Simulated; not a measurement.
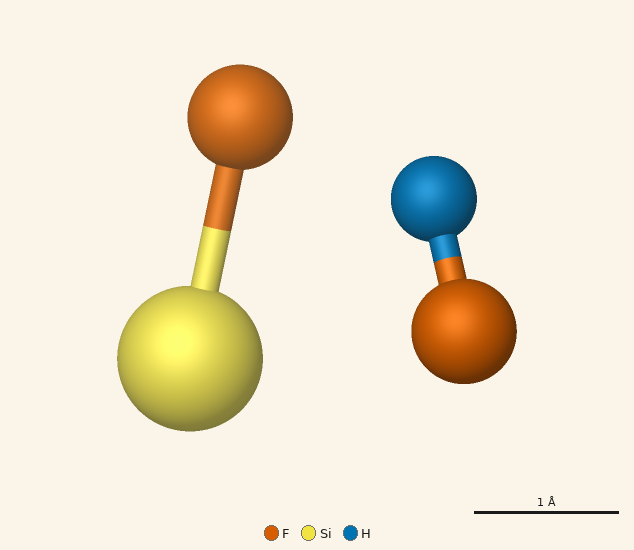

A ball-and-stick model of a molecule. Every bond is drawn as one stick, whatever its order.

State: neutral, doublet. Computed geometry: PBE-D4/def2-SVP optimisation. No frequency run is at hand to confirm it as a minimum.

**Which formula does it have?**

F₂HSi, 4 atoms: 2 fluorine, 1 hydrogen and 1 silicon. Judged by distances it falls into 2 fragments: SiF, HF.

**How many sets of symmetry-equivalent atoms are there?**

4: 1 F, 1 Si, 1 F, 1 H.

**Which point group does it belong to?**

Cs.

**Count the bonded pairs by element.**

1 F–Si, 1 F–H. Sticks follow a distance rule.

The run behind this (4 atoms in its input) took 15 s on 2 threads of Arm Neoverse V1. The host was shared with other jobs. The program was a development build.
